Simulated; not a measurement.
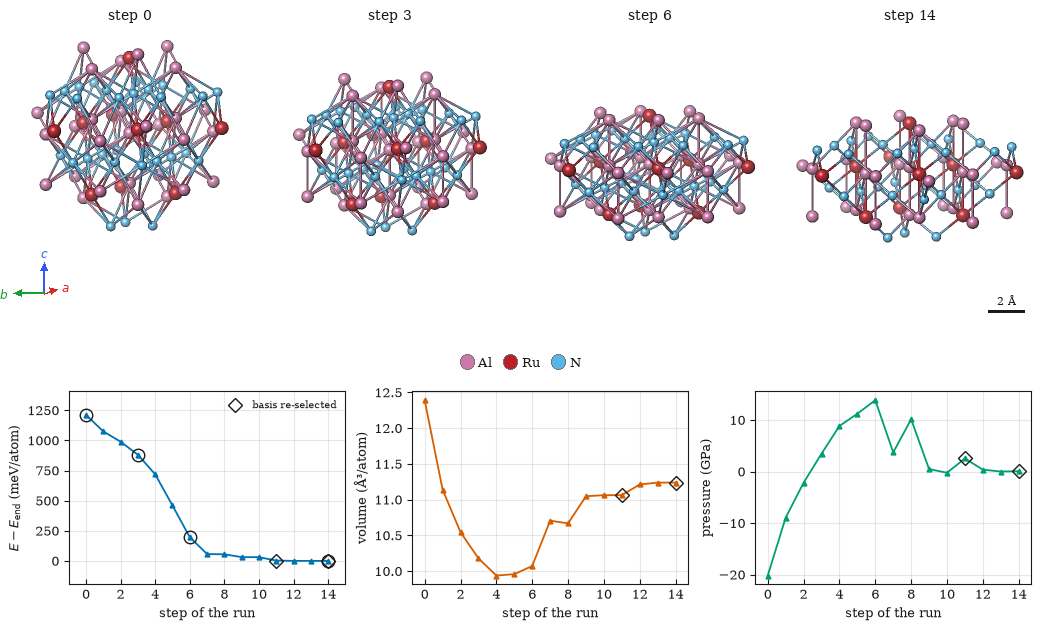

Frames of a relaxation of a crystal of Al$_{2}$RuN$_{3}$ (a generated structure, set up in R-3m) (coarse preliminary run), marked on the history of the run. A ball-and-stick model of the atoms within 5.8 Å of the atom that moves most (axes of the conventional cell (3 times the calculation's cell)), seen from a free direction. Lengths and directions refer to the drawn axes.

Level of theory: DFT PBE, scalar-relativistic, plane waves, PAW. (plane-wave cutoff 420 eV; k-point mesh 6 × 6 × 6; occupations gaussian; smearing width 0.1 eV; collinear spin; cell and atoms relaxed; force threshold 0.04 eV/Å; at most 70 steps)

Q: What happens along the run?

A: The energy falls by 1213 meV per atom in 12 accepted moves (14 points after the start). Largest force component: 0.16 eV/Å at the start, 0.0016 eV/Å at the end. The pressure goes from −20.17 to 0.09 GPa. At 2 points the geometry stayed and the basis and grid were re-selected for the new cell (energy shift of 28.2 meV per atom at most each time). The largest moves relative to the cell, 0.40 Å, are those of Al atoms. N and Ru stay in place. The volume changes by −9.3 %, with a = b 4.771 → 5.537 Å (+16.1 %), c 11.315 → 7.619 Å (−32.7 %). Among the contacts that change: Al–Ru 4.238 → 2.458 Å, Al–N 2.726 → 1.992 Å, Al–N 2.776 → 3.081 Å, N–Ru 2.335 → 2.041 Å. Bond angles that change, for instance: N–Ru–N 118.6° → 94.6°, N–Ru–N 61.4° → 85.4°. The space group stays R-3m (No. 166). The program noted that the starting moments weren't kept. The run may lie on a higher electronic state than the lowest, so the end point isn't shown to be the ground-state structure. Energy changes below include the shifts from bases selected anew. From step 0 to 3: Al atoms move most (0.07 Å), volume −17.8 %, energy −331 meV per atom. From step 3 to 6: Al atoms move most (0.22 Å), volume −1.1 %, energy −684 meV per atom. From step 6 to 14: Al atoms move most (0.13 Å), volume +11.6 %, energy −197 meV per atom.

```
step  E − E(0), meV/atom  largest force component, eV/Å  pressure, GPa  volume, Å³/atom                      note
   0                0.00                         0.1579         -20.17           12.392                          
   1             -137.74                         0.2299          -8.93           11.142                          
   2             -222.78                         0.6873          -2.15           10.546                          
   3             -331.43                         1.3736           3.48           10.180                          
   4             -493.50                         2.0545           8.85            9.939                          
   5             -752.40                         2.2085          11.25            9.959                          
   6            -1015.70                         1.5602          13.86           10.073                          
   7            -1155.58                         0.7653           3.74           10.707                          
   8            -1157.89                         0.6837          10.16           10.669                          
   9            -1181.15                         0.1387           0.49           11.049                          
  10            -1181.64                         0.0014          -0.21           11.064                          
  11            -1209.87                         0.0031           2.55           11.064  same geometry, new basis
  12            -1212.47                         0.0027           0.39           11.214                          
  13            -1212.45                         0.0016           0.02           11.240                          
  14            -1212.99                         0.0016           0.09           11.240  same geometry, new basis
```

The PBE cell relaxation behind this (6 atoms in its input) needed 76 s (wall time) on one thread of Intel Xeon Gold 6455B (Sapphire Rapids), with a peak memory of 0.45 GiB. Launch command: `dft run input.yaml --threads 1 --pin off --max-ram 2560MiB --backend cpu --events-out ev --progress --plain --runs-dir out`. The host was shared with other jobs. The program was a development build.
